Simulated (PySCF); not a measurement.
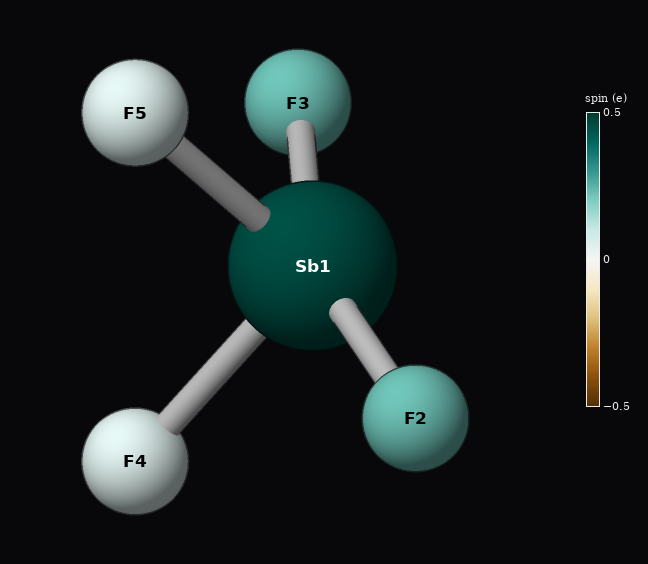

Atoms are coloured by their Mulliken spin populations. State: neutral, doublet. Computed geometry: PBE0/def2-SVP with core potentials optimisation. Method: UKS-based PBE0, Sb def2-SVP with ECP28, F def2-SVP; scalar-relativistic core potentials; density fitting (PySCF 2.14.0).

List the Mulliken spin populations.

```csv
atom,value (e)
Sb1,0.46
F2,0.23
F3,0.23
F4,0.05
F5,0.05
```

Mulliken values depend strongly on the basis set.

Run time: the PySCF run behind this (5 atoms in its input) took 1.9 min (wall time) on 2 threads of Arm Neoverse N1. The host was shared with other jobs.
